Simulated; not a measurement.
# Phonon-limited resistivity of TiAlSn in the AlB2 type

Aim: how strongly do electrons couple to phonons in TiAlSn in the AlB2 type, and what resistivity does that give?

Main program and level: unnamed code; DFT PBEsol, scalar-relativistic, plane waves, PAW; PAW set soft_1.

The structure was built from a prototype and need not be the compound's stable phase.

## (1) The starting structure

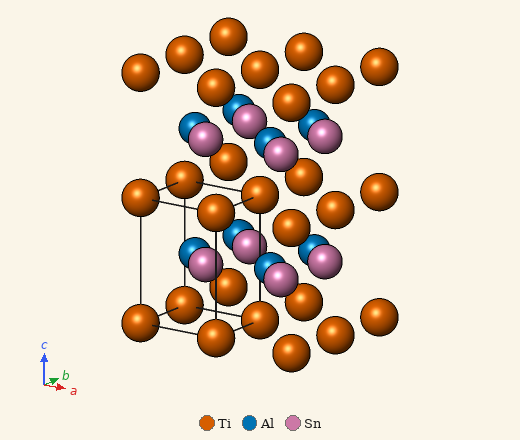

The starting structure, seen slightly off an axis (titanium orange, aluminium blue, tin pink). 2×2×2 cells are drawn. Some periodic images of atoms are drawn too.

Structure file:

```cif
data_structure
_symmetry_space_group_name_H-M 'P-6m2'
_symmetry_Int_Tables_number 187
_cell_length_a 4.0690
_cell_length_b 4.0690
_cell_length_c 4.2724
_cell_angle_alpha 90.000
_cell_angle_beta 90.000
_cell_angle_gamma 120.000
_cell_volume 61.26
loop_
_atom_site_label
_atom_site_type_symbol
_atom_site_symmetry_multiplicity
_atom_site_Wyckoff_symbol
_atom_site_fract_x
_atom_site_fract_y
_atom_site_fract_z
_atom_site_occupancy
Ti1 Ti 1 a 0.00000 0.00000 0.00000 1
Al1 Al 1 d 0.33333 0.66667 0.50000 1
Sn1 Sn 1 f 0.66667 0.33333 0.50000 1
```

## (2) Relaxing cell and atoms

Lattice constant and positions set the bands and the force constants, so the cell is relaxed first.

The input, input.yaml:

```yaml
crystal:
  lattice:
    - [4.06899, 0.0, 0.0]
    - [-2.0345, 3.52385, 0.0]
    - [0.0, 0.0, 4.27244]
  atoms:
    - { symbol: Ti, position: [0.0, 0.0, 0.0] }
    - { symbol: Al, position: [0.33333333, 0.66666667, 0.5] }
    - { symbol: Sn, position: [0.66666667, 0.33333333, 0.5] }
kpoints:
  mp_grid: { grid: [9, 9, 8] }
hamiltonian:
  xc: pbesol
  pseudopotentials: { kind: paw, paw: { folder: soft_1 }, xc_functional: pbe }
scf:
  occupations: { method: gaussian, width: 0.1 }
output:
  forces: true
  stress: true
  eigenvalues: true
relax:
  adjacent_minimum: "off"
  f_tol: 0.005
  max_steps: 80
  cell: { stress_tol: 0.05 }
```

On the command line:

```sh
dft run input.yaml --threads 4 --pin off --max-ram 12288MiB --backend cpu --events-out ev --progress --plain --runs-dir out
```

Numbers of over 12 decimals in the logs are rounded to 6 here.

The log of the run:

```text
Engine: dft, aarch64-unknown-linux-gnu
Pseudopotentials: kind: paw
Pseudopotential: Ti, paw, valence charge 12, recommended cutoff 420 eV (normal), soft_1/Ti.paw
Pseudopotential: Al, paw, valence charge 3, recommended cutoff 420 eV (normal), soft_1/Al.paw
Pseudopotential: Sn, paw, valence charge 14, recommended cutoff 420 eV (normal), soft_1/Sn.paw
Functional definition: PBEsol
  exchange = pbesol_x
  correlation = pbesol_c
Crystal: 3 atoms, lattice volume = 61.260 Å³
Basis set: ecut = 420 eV, 1203 PW (Γ), exchange–correlation on 60×60×60 points (8 copies of the dense FFT grid, shifted against one another)
Bands: 19, of which v1, the nominal top of the filled ones, is band 15 counted from 1 (14 counted from 0)
Symmetry: 12 space group operations
Space group: P-6m2 (ITA 187), of the structure as read, at distance tolerance 3.9e-5 Å
k-points: 60 of 648 (time reversal used)
Non-local potential: Ti, projectors of the file, l = 0: 3, l = 1: 2, l = 2: 3, l = 3: 1
Non-local potential: Al, projectors of the file, l = 0: 2, l = 1: 2, l = 2: 1
Non-local potential: Sn, projectors of the file, l = 0: 2, l = 1: 2, l = 2: 2, l = 3: 1
PAW form: soft (Blöchl's): semilocal exchange-correlation on the pseudo side does not see the compensation charge
PAW frozen core: Ti, regenerated for the run's functional, and the local potential with it (the file was generated under x = pbe(κ = 0.804, μ = 0.219515), c = pbe(β = 0.066725))
PAW frozen core: Al, regenerated for the run's functional, and the local potential with it (the file was generated under x = pbe(κ = 0.804, μ = 0.219515), c = pbe(β = 0.066725))
PAW frozen core: Sn, regenerated for the run's functional, and the local potential with it (the file was generated under x = pbe(κ = 0.804, μ = 0.219515), c = pbe(β = 0.066725))
PAW one-centre angular grid: Ti, 590 points (default); XC on 64 Gauss nodes
PAW one-centre angular grid: Al, 110 points (default); XC on 64 Gauss nodes
PAW one-centre angular grid: Sn, 590 points (default); XC on 64 Gauss nodes
Initial density: superposition of atomic densities (chi_scale 0.1, normalization cell, long waves kept (reshape's long-wave potential 0.00 eV rms))
Initial wavefunctions: pseudopotential atomic-orbital guess
Functional: x = pbesol(κ = 0.804, μ = 0.123457), c = pbesol(β = 0.046)
SCF iter   1: F=—  HF=-8946.696494 eV  |F-HF|=—  |Δ(HF+E_count)|=         —  Δρ=3.39e-2  dr2=8.79e-1  ethr=3.10e-3  ⟨swp⟩=6.0  Hψ=5725  notcnv=0
preconditioner: auto → Kerker (q_TF=auto, 2.409 Å⁻¹)  [metal: Δε(μ)=0.007 eV  Ē_g=12.778 eV  σ=0.100 eV  W_gap=0.04  n_scr=20 (ndim 8)  ℏωp=21.7 eV  f_vac=0.000  D(μ)=4.03/eV (n_scr^D=52)]
SCF iter   2: F=—  HF=-8946.465984 eV  |F-HF|=—  |Δ(HF+E_count)|=   2.31e-1  Δρ=1.79e-2  dr2=2.02e-1  ethr=3.03e-3  ⟨swp⟩=2.2  Hψ=1923  notcnv=0
SCF iter   3: F=—  HF=-8946.407274 eV  |F-HF|=—  |Δ(HF+E_count)|=   5.87e-2  Δρ=4.68e-3  dr2=1.22e-2  ethr=6.97e-4  ⟨swp⟩=2.7  Hψ=1985  notcnv=0
SCF iter   4: F=—  HF=-8946.403517 eV  |F-HF|=—  |Δ(HF+E_count)|=   3.76e-3  Δρ=6.30e-4  dr2=2.69e-4  ethr=4.20e-5  ⟨swp⟩=2.5  Hψ=1673  notcnv=0
SCF iter   5: F=—  HF=-8946.403457 eV  |F-HF|=—  |Δ(HF+E_count)|=   5.97e-5  Δρ=1.71e-4  dr2=1.98e-5  ethr=9.28e-7  ⟨swp⟩=2.4  Hψ=1491  notcnv=0
SCF iter   6: F=—  HF=-8946.403453 eV  |F-HF|=—  |Δ(HF+E_count)|=   4.17e-6  Δρ=7.84e-5  dr2=2.99e-6  ethr=6.84e-8  ⟨swp⟩=2.5  Hψ=1919  notcnv=0
SCF iter   7: F=—  HF=-8946.403452 eV  |F-HF|=—  |Δ(HF+E_count)|=   9.79e-7  Δρ=1.63e-5  dr2=2.17e-7  ethr=1.03e-8  ⟨swp⟩=2.0  Hψ=1537  notcnv=0
SCF iter   8: F=-8946.403452 eV  HF=-8946.403452 eV  |F-HF|=3.99e-9  |Δ(HF+E_count)|=   5.01e-8  Δρ=3.41e-6  dr2=9.22e-9  ethr=3.45e-10  ⟨swp⟩=6.1  Hψ=4742  notcnv=0
SCF 1 converged in 8 iterations: F = -8946.403452 eV  dr2 = 9.22e-9
  greatest PAW one-centre occupation: 0.998 electrons in one spin orbital (limit 2), on the Ti atom at site 0 (counted from 0), in its partial waves of l = 0
relax step   1: F+E_penalty+E_count = -8946.40345181 eV  Δ(F+E_penalty+E_count) = +0.000e0 eV  max|allowed force component| = 8.943e-17 eV/Å  Δτ_max = 0.0000 Å  P = +6.411 GPa  Ω = 61.260 Å³  (8 SCF iters, dr2 threshold 1.00e-7 eV, accepted)
Crystal: 3 atoms, lattice volume = 62.020 Å³
Basis set: ecut = 420 eV, 1195 PW (Γ), exchange–correlation on 60×60×60 points (8 copies of the dense FFT grid, shifted against one another)
Initial density: handed on by an earlier stage of this run
Initial wavefunctions: those handed on with the density
iter 1 solved again at ethr=1.21e-4 eV; its pass at ethr=3.10e-3 eV (dr2=3.50e-2 eV) is discarded
SCF iter   1: F=—  HF=-8947.034331 eV  |F-HF|=—  |Δ(HF+E_count)|=         —  Δρ=5.91e-3  dr2=3.58e-2  ethr=1.21e-4  ⟨swp⟩=1.1  Hψ=6793  notcnv=0
preconditioner: auto → Kerker (q_TF=auto, 2.404 Å⁻¹)  [metal: Δε(μ)=0.009 eV  Ē_g=5.195 eV  σ=0.100 eV  W_gap=0.05  n_scr=20 (ndim 8)  ℏωp=15.6 eV  f_vac=0.000  D(μ)=3.28/eV (n_scr^D=28)]
SCF iter   2: F=—  HF=-8947.029634 eV  |F-HF|=—  |Δ(HF+E_count)|=   4.70e-3  Δρ=3.13e-3  dr2=1.07e-2  ethr=1.21e-4  ⟨swp⟩=1.2  Hψ=1156  notcnv=0
SCF iter   3: F=—  HF=-8947.027428 eV  |F-HF|=—  |Δ(HF+E_count)|=   2.21e-3  Δρ=4.91e-4  dr2=3.21e-4  ethr=3.70e-5  ⟨swp⟩=2.0  Hψ=1330  notcnv=0
SCF iter   4: F=—  HF=-8947.027358 eV  |F-HF|=—  |Δ(HF+E_count)|=   7.06e-5  Δρ=1.55e-4  dr2=1.82e-5  ethr=1.11e-6  ⟨swp⟩=2.0  Hψ=1454  notcnv=0
SCF iter   5: F=—  HF=-8947.027348 eV  |F-HF|=—  |Δ(HF+E_count)|=   1.00e-5  Δρ=4.56e-5  dr2=1.18e-6  ethr=6.27e-8  ⟨swp⟩=2.6  Hψ=1762  notcnv=0
SCF iter   6: F=-8947.027347 eV  HF=-8947.027347 eV  |F-HF|=8.33e-8  |Δ(HF+E_count)|=   2.86e-7  Δρ=1.46e-5  dr2=1.04e-7  ethr=1.03e-9  ⟨swp⟩=6.8  Hψ=5400  notcnv=0
SCF 2 converged in 6 iterations: F = -8947.027347 eV  dr2 = 1.04e-7
relax step   2: F+E_penalty+E_count = -8947.02734741 eV  Δ(F+E_penalty+E_count) = -6.239e-1 eV  max|allowed force component| = 6.785e-17 eV/Å  Δτ_max = 0.0000 Å  P = +0.846 GPa  Ω = 62.020 Å³  energy of the carried Pulay correction = -2.408e-5 eV  (6 SCF iters, dr2 threshold 3.00e-7 eV, accepted)
Crystal: 3 atoms, lattice volume = 60.668 Å³
iter 1 solved again at ethr=8.18e-5 eV; its pass at ethr=3.10e-3 eV (dr2=2.37e-2 eV) is discarded
SCF iter   1: F=—  HF=-8947.384172 eV  |F-HF|=—  |Δ(HF+E_count)|=         —  Δρ=4.19e-3  dr2=2.42e-2  ethr=8.18e-5  ⟨swp⟩=1.4  Hψ=6787  notcnv=0
preconditioner: auto → Kerker (q_TF=auto, 2.412 Å⁻¹)  [metal: Δε(μ)=0.023 eV  Ē_g=5.276 eV  σ=0.100 eV  W_gap=0.13  n_scr=20 (ndim 8)  ℏωp=15.8 eV  f_vac=0.000  D(μ)=3.00/eV (n_scr^D=26)]
[...]
relax step   8: F+E_penalty+E_count = -8948.50405701 eV  Δ(F+E_penalty+E_count) = -1.824e-1 eV  max|allowed force component| = 1.365e-16 eV/Å  Δτ_max = 0.0000 Å  P = +4.681 GPa  Ω = 52.279 Å³  energy of the carried Pulay correction = +1.298e-3 eV  (6 SCF iters, dr2 threshold 3.00e-7 eV, accepted)
relax step   9: F+E_penalty+E_count = -8948.52564441 eV  Δ(F+E_penalty+E_count) = -2.159e-2 eV  max|allowed force component| = 2.467e-17 eV/Å  Δτ_max = 0.0000 Å  P = -2.441 GPa  Ω = 55.780 Å³  energy of the carried Pulay correction = +9.051e-4 eV  (6 SCF iters, dr2 threshold 3.00e-7 eV, accepted)
relax step  10: F+E_penalty+E_count = -8948.53607645 eV  Δ(F+E_penalty+E_count) = -1.043e-2 eV  max|allowed force component| = 3.007e-17 eV/Å  Δτ_max = 0.0000 Å  P = +0.143 GPa  Ω = 54.382 Å³  energy of the carried Pulay correction = +1.061e-3 eV  (6 SCF iters, dr2 threshold 3.00e-7 eV, accepted)
relax step  11: F+E_penalty+E_count = -8948.53613907 eV  Δ(F+E_penalty+E_count) = -6.262e-5 eV  max|allowed force component| = 4.086e-17 eV/Å  Δτ_max = 0.0000 Å  P = -0.004 GPa  Ω = 54.463 Å³  energy of the carried Pulay correction = +1.053e-3 eV  (6 SCF iters, dr2 threshold 1.30e-7 eV, accepted)
relax step  12: F+E_penalty+E_count = -8948.53614456 eV  Δ(F+E_penalty+E_count) = -5.488e-6 eV  max|allowed force component| = 8.789e-17 eV/Å  Δτ_max = 0.0000 Å  P = -0.000 GPa  Ω = 54.459 Å³  energy of the carried Pulay correction = +1.053e-3 eV  (6 SCF iters, dr2 threshold 8.39e-9 eV, accepted)
relax step  13: F+E_penalty+E_count = -8948.54718668 eV  Δ(F+E_penalty+E_count) = -1.104e-2 eV  max|allowed force component| = 1.149e-16 eV/Å  Δτ_max = 0.0000 Å  P = +0.350 GPa  Ω = 54.459 Å³  stress off target by 5.21e-1 GPa  SCF on the basis re-selected at this cell (its energy is not comparable with the rows above)  (7 SCF iters)
relax step  14: F+E_penalty+E_count = -8948.54755926 eV  Δ(F+E_penalty+E_count) = -3.726e-4 eV  max|allowed force component| = 8.712e-17 eV/Å  Δτ_max = 0.0000 Å  P = +0.027 GPa  Ω = 54.645 Å³  energy of the carried Pulay correction = -2.723e-5 eV  (6 SCF iters, dr2 threshold 3.00e-7 eV, accepted)
iter 1 solved again at ethr=7.86e-8 eV; its pass at ethr=3.10e-3 eV (dr2=2.28e-5 eV) is discarded
SCF iter   1: F=—  HF=-8948.547576 eV  |F-HF|=—  |Δ(HF+E_count)|=         —  Δρ=3.23e-6  dr2=1.21e-9  ethr=7.86e-8  ⟨swp⟩=3.7  Hψ=8698  notcnv=0
eigensolver tolerance schedule: the retry pair's looser diagonalisation over-reported the residual by 18780.41 of it (diagonalisation noise at 0.91 of the residual, at the tolerance the schedule requests for it); recorded, not acted on — ethr = c·dr2/N_el stays at c = 1.0e-1
preconditioner: auto → none  [metal: Δε(μ)=0.032 eV  Ē_g=14.036 eV  σ=0.100 eV  W_gap=0.18  n_scr=8 (ndim 8)  ℏωp=23.0 eV  f_vac=0.000  D(μ)=2.90/eV (n_scr^D=32)]
SCF iter   2: F=—  HF=-8948.547591 eV  |F-HF|=—  |Δ(HF+E_count)|=   1.43e-5  Δρ=1.63e-6  dr2=5.27e-10  ethr=4.19e-12  ⟨swp⟩=3.5  Hψ=2689  notcnv=0
SCF iter   3: F=—  HF=-8948.547591 eV  |F-HF|=—  |Δ(HF+E_count)|=  2.69e-10  Δρ=7.23e-7  dr2=5.25e-11  ethr=1.82e-12  ⟨swp⟩=2.0  Hψ=1339  notcnv=0
iter 4 did not close the SCF: its close was put off for the readings that it lacked (scf_convergence_deferred on its scf_iter line)
SCF iter   4: F=-8948.547591 eV  HF=-8948.547591 eV  |F-HF|=1.82e-12  |Δ(HF+E_count)|=  8.55e-11  Δρ=1.66e-7  dr2=5.42e-12  ethr=1.00e-12  ⟨swp⟩=1.0  Hψ=1140  notcnv=0
iter 5 did not close the SCF: its close was put off for the readings that it lacked (scf_convergence_deferred on its scf_iter line)
SCF iter   5: F=-8948.547591 eV  HF=-8948.547591 eV  |F-HF|=3.64e-12  |Δ(HF+E_count)|=  3.64e-12  Δρ=4.24e-8  dr2=1.23e-12  ethr=1.00e-12  ⟨swp⟩=1.0  Hψ=1140  notcnv=0
iter 6 did not close the SCF: its close was put off for the readings that it lacked (scf_convergence_deferred on its scf_iter line)
SCF iter   6: F=-8948.547591 eV  HF=-8948.547591 eV  |F-HF|=3.64e-12  |Δ(HF+E_count)|=  1.82e-12  Δρ=1.68e-8  dr2=1.96e-13  ethr=1.00e-12  ⟨swp⟩=1.0  Hψ=1140  notcnv=0
iter 7 did not close the SCF: its close was put off for the readings that it lacked (scf_convergence_deferred on its scf_iter line)
SCF iter   7: F=-8948.547591 eV  HF=-8948.547591 eV  |F-HF|=1.82e-12  |Δ(HF+E_count)|=  1.82e-12  Δρ=4.08e-9  dr2=1.27e-14  ethr=1.00e-12  ⟨swp⟩=1.0  Hψ=1140  notcnv=0
SCF iter   8: F=-8948.547591 eV  HF=-8948.547591 eV  |F-HF|=1.82e-12  |Δ(HF+E_count)|=  1.82e-12  Δρ=1.11e-9  dr2=8.79e-16  ethr=1.00e-12  ⟨swp⟩=3.0  Hψ=3366  notcnv=0
SCF 15 converged in 8 iterations: F = -8948.547591 eV  dr2 = 8.79e-16
relax step  15: F+E_penalty+E_count = -8948.54759050 eV  Δ(F+E_penalty+E_count) = -3.124e-5 eV  max|allowed force component| = 9.792e-17 eV/Å  Δτ_max = 0.0000 Å  P = +0.027 GPa  Ω = 54.645 Å³  stress off target by 4.02e-2 GPa  SCF on the basis re-selected at this cell (its energy is not comparable with the rows above)  (8 SCF iters)
basis re-selected at this cell: Δ(F+E_penalty+E_count) = -3.124e-5 eV, ΔP = +0.000 GPa vs the last step (what re-selecting the basis moved, of the pressure what is left beyond the Pulay correction that the steps carried, after the strain that the cell walked since its last selection, with what the two solves' SCF thresholds leave and, on support functions, any second-order correction that the steps lacked; it is no m [...]
SCF converged after 8 iterations
Free energy (F): -8948.547591 eV
Harris-Foulkes:  -8948.547591 eV  (|F-HF|=1.82e-12)
Internal energy: -8948.533083 eV  (E = F + TS)
E sigma→0 (E₀):  -8948.540337 eV
Entropy (-TS):   -0.014508 eV (-4.836 meV/atom)
Fermi energy:    12.374017 eV
--- Per-component energies (eV) ---
  E_band       = -209.805104
  E_kinetic    = 474.371938
  E_local      = -2101.048066  (includes V_loc(G=0)·N_el)
  E_nonlocal   = 220.310714
  E_hartree    = 977.319638
  E_xc         = -278.454364
  E_vxc        = -256.297784  (∫ρ·V_xc dr)
  E_paw        = -5770.991499  (= ΣΔE_a)
  E_vpaw       = -501.781385  (= ΣTr[D̂ρ^β])
  E_aug_tail   = 0.000205  (compensation charges beyond the density's cutoff)
  E_ewald      = -2470.485013
  E_core_change = 0.443363  (= ΣΔE_core)
  E_smearing   = -0.014508  (= −TS)
  E_closure    = -0.000000  (closes the sum)
  Σ components = -8948.547591   (vs F -8948.547591, Δ=0.00e0)
--- Forces (eV/Å), atoms counted from 1 ---
  atom   1  Ti    -0.00000000     0.00000000     0.00000000
  atom   2  Al    -0.00000000    -0.00000000    -0.00000000
  atom   3  Sn    -0.00000000     0.00000000     0.00000000
  max |Σ_I F_I| component: 9.48e-17 eV/Å
--- Stress (GPa, compression-positive) ---
        0.040203       0.000000       0.000000
       -0.000000       0.040203      -0.000000
        0.000000      -0.000000       0.000703
  P = ⅓ Tr σ = 0.0270 GPa (0.270 kbar)
--- Band table (eV; the first three rows and the last of 60) ---
  k-point 0: bands = [... 11 lower, 8.6663, 9.5576, 11.2174, 12.3484, 12.3484, 14.4867, 14.4867, 15.4647]
  k-point 1: bands = [... 11 lower, 8.9527, 9.8237, 11.4966, 12.1250, 12.1250, 14.7940, 14.7940, 15.4191]
  k-point 2: bands = [... 11 lower, 9.7722, 10.5931, 11.2327, 11.6738, 11.6738, 14.3920, 15.0326, 15.0326]
  k-point 59: bands = [... 11 lower, 8.1483, 9.8377, 10.1238, 12.3991, 13.1812, 13.7199, 13.8201, 14.0658]
--- Relaxed structure (13 steps of the walk, 13 accepted, 2 SCFs on fresh bases) ---
  F+E_penalty+E_count = -8948.54759050 eV   max|allowed force component| = 9.792e-17 eV/Å   (the final SCF, on the basis selected at the relaxed cell)
  cell:  # Å, volume = 54.6450 Å³
    - [4.713971, 3.3443334240776014e-6, 0]
    - [-2.356988, 4.082417, 0]
    - [0, 0, 2.839527]
  atoms:
    - { symbol: Ti, position: [0, 0, 0.0] }
    - { symbol: Al, position: [0.333333, 0.666667, 0.500000] }
    - { symbol: Sn, position: [0.666667, 0.333333, 0.500000] }
```

Elapsed: 25 s, on 4 threads of Arm Neoverse V2, shared host; peak memory 0.43 GiB; 93 s of CPU time.

The steps of the relaxation:

| step | energy less that of the first step (eV) | largest force component (eV/Å) | pressure (GPa) | volume (Å³) |
| --- | --- | --- | --- | --- |
| 1 | 0.0000 | 0.0000 | 6.41 | 61.26 |
| 2 | -0.6239 | 0.0000 | 0.85 | 62.02 |
| 3 | -0.9754 | 0.0000 | -0.36 | 60.67 |
| 4 | -1.2370 | 0.0000 | -0.46 | 58.80 |
| 5 | -1.4275 | 0.0000 | 0.35 | 56.77 |
| 6 | -1.6362 | 0.0000 | 1.63 | 55.01 |
| 7 | -1.9182 | 0.0000 | 3.09 | 53.32 |
| 8 | -2.1006 | 0.0000 | 4.68 | 52.28 |
| 9 | -2.1222 | 0.0000 | -2.44 | 55.78 |
| 10 | -2.1326 | 0.0000 | 0.14 | 54.38 |
| 11 | -2.1327 | 0.0000 | 0.00 | 54.46 |
| 12 | -2.1327 | 0.0000 | 0.00 | 54.46 |
| 13* | -2.1437 | 0.0000 | 0.35 | 54.46 |
| 14 | -2.1441 | 0.0000 | 0.03 | 54.65 |
| 15* | -2.1441 | 0.0000 | 0.03 | 54.65 |

Relaxation steps marked * repeat the geometry before them on a plane-wave basis chosen anew for their cell, so energy and pressure can jump there.

Forces are held to the 12 operations that the run works with; a distortion that breaks them can't arise in this run.

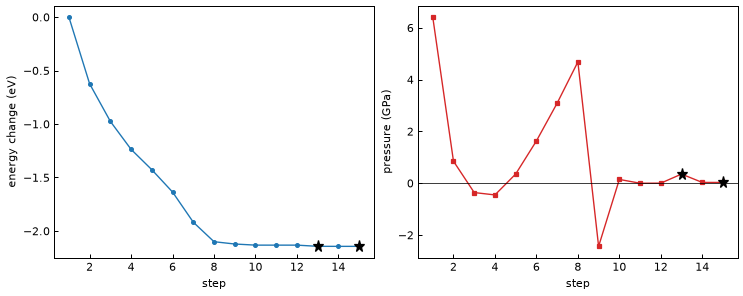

Energy and pressure along the relaxation. Stars mark steps on a basis chosen anew.

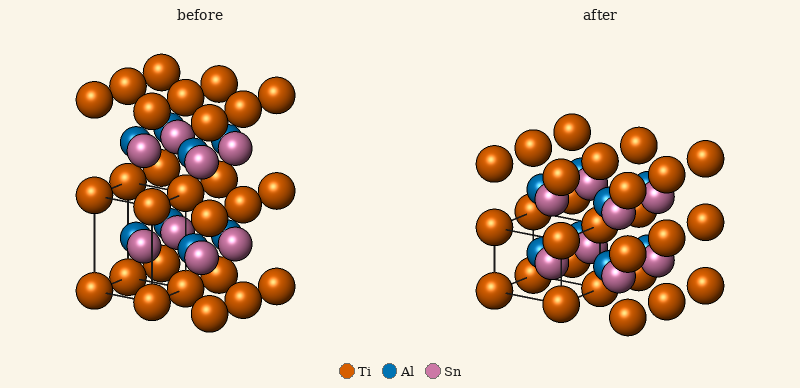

The structure before and after the relaxation, drawn at the same scale.

| cell as run | before | after | change |
| --- | --- | --- | --- |
| a (Å) | 4.069 | 4.714 | +15.9 % |
| b (Å) | 4.069 | 4.714 | +15.9 % |
| c (Å) | 4.272 | 2.840 | -33.5 % |
| volume (Å³/atom) | 20.42 | 18.22 | -10.8 % |

The relaxed structure:

```xyz
3
Lattice="4.7140 0.0000 0.0000 -2.3570 4.0824 0.0000 0.0000 0.0000 2.8395" Properties=species:S:1:pos:R:3 pbc="T T T"
Ti    0.0000    0.0000    0.0000
Al    0.0000    2.7216    1.4198
Sn    2.3570    1.3608    1.4198
```

Numbers from this step:

- pressure: 0.02704 GPa
- volume per atom: 18.22 Å³/atom
- metallic on mesh: yes
- gap on the k-mesh: 0 eV

The largest force is now zero by symmetry and the largest stress component 0.040 GPa.

## (3) Relaxing cell and atoms

The relaxation is repeated from the new cell as a check.

input.yaml, the sections that differ from step 2:

```yaml
crystal:
  lattice:
    - [4.7139708702, 3.3443e-06, 0.0]
    - [-2.3569883314, 4.0824168542, 0.0]
    - [0.0, 0.0, 2.8395273655]
  atoms:
    - { symbol: Ti, position: [0.0, 0.0, 0.0] }
    - { symbol: Al, position: [0.3333333333, 0.6666666667, 0.5] }
    - { symbol: Sn, position: [0.6666666667, 0.3333333333, 0.5] }
kpoints:
  mp_grid: { grid: [9, 9, 10] }
# hamiltonian, scf, output, relax: as in step 2
```

The log of the run:

```text
[the first part of the log is left out]
  E_paw        = -5770.958765  (= ΣΔE_a)
  E_vpaw       = -501.739571  (= ΣTr[D̂ρ^β])
  E_aug_tail   = 0.000205  (compensation charges beyond the density's cutoff)
  E_ewald      = -2466.542209
  E_core_change = 0.443363  (= ΣΔE_core)
  E_smearing   = -0.011182  (= −TS)
  E_closure    = -0.000000  (closes the sum)
  Σ components = -8948.555657   (vs F -8948.555657, Δ=0.00e0)
[...]
--- Stress (GPa, compression-positive) ---
        0.043680       0.000000      -0.000000
        0.000000       0.043680      -0.000000
       -0.000000      -0.000000       0.015105
  P = ⅓ Tr σ = 0.0342 GPa (0.342 kbar)
--- Band table (eV; the first three rows and the last of 72) ---
[...]
--- Relaxed structure (4 steps of the walk, 4 accepted, 1 SCFs on fresh bases) ---
[...]
cell:  # Å, volume = 54.7408 Å³
    - [4.736060, 3.3600006507349417e-6, -2.5153713390361202e-19]
    - [-2.368033, 4.101546, 1.2576872149678952e-19]
    - [-1.515169683523008e-19, 0, 2.818033]
  atoms:
    - { symbol: Ti, position: [0, 0, 0] }
    - { symbol: Al, position: [0.333333, 0.666667, 0.5] }
    - { symbol: Sn, position: [0.666667, 0.333333, 0.5] }
```

Wall time 9.5 s (4 threads); peak memory 0.44 GiB.

Step by step:

| step | energy less that of the first step (eV) | largest force component (eV/Å) | pressure (GPa) | volume (Å³) |
| --- | --- | --- | --- | --- |
| 1 | 0.0000 | 0.0000 | 0.09 | 54.65 |
| 2 | -0.0025 | 0.0000 | 0.19 | 54.69 |
| 3 | -0.0030 | 0.0000 | -0.11 | 54.82 |
| 4 | -0.0030 | 0.0000 | 0.03 | 54.74 |
| 5 | -0.0030 | 0.0000 | 0.03 | 54.74 |

The log counts 1 steps on a newly chosen plane-wave basis, not all of them marked here; energy and pressure can jump at such steps.

| conventional cell, symmetrised | before | after | change |
| --- | --- | --- | --- |
| a (Å) | 4.714 | 4.736 | +0.5 % |
| b (Å) | 4.714 | 4.736 | +0.5 % |
| c (Å) | 2.840 | 2.818 | -0.8 % |
| volume (Å³/atom) | 18.22 | 18.25 | +0.2 % |

Final coordinates:

```cif
data_structure
_symmetry_space_group_name_H-M 'P 1'
_symmetry_Int_Tables_number 1
_cell_length_a 4.7361
_cell_length_b 4.7361
_cell_length_c 2.8180
_cell_angle_alpha 90.000
_cell_angle_beta 90.000
_cell_angle_gamma 120.000
_cell_volume 54.74
loop_
_atom_site_label
_atom_site_type_symbol
_atom_site_fract_x
_atom_site_fract_y
_atom_site_fract_z
_atom_site_occupancy
Ti1 Ti 0.00000 0.00000 0.00000 1
Al2 Al 0.33333 0.66667 0.50000 1
Sn3 Sn 0.66667 0.33333 0.50000 1
```

Numbers from this step:

```
pressure        : 0.03415 GPa
volume per atom : 18.25 Å³/atom
```

The largest force is now zero by symmetry and the largest stress component 0.044 GPa.

[end of part 1 of 4]

[Logs are printed without paths, hosts, clocks, repeated set-up lines and the standing remarks that a program may print on its own settings, such as how far it seeks lower states.]

[Hosts, paths, dates, database ids (printed as entryN), source tags and the programs' standing remarks are cut or masked in the printed files.]
